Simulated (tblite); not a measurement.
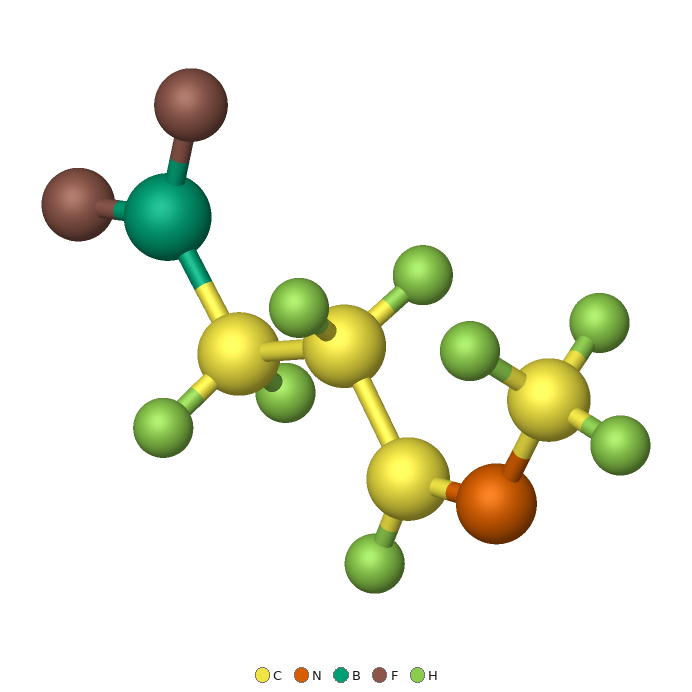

Source: calculation with tblite.

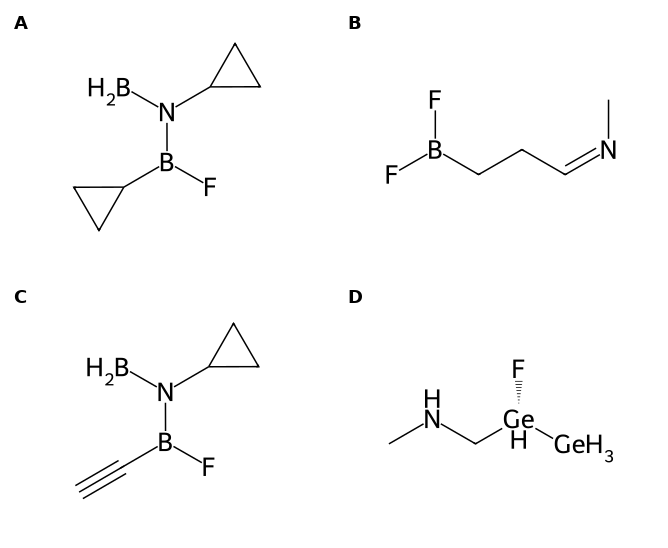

**The first picture shows one of the molecules drawn in the second. Which?**

B, `C/N=C\CCB(F)F`.

Run times: 4 timed runs behind this (inputs of 16 to 22 atoms) took 0.72 to 1.5 s of wall time each, on one thread of Arm Neoverse N1. The hosts were shared with other jobs.
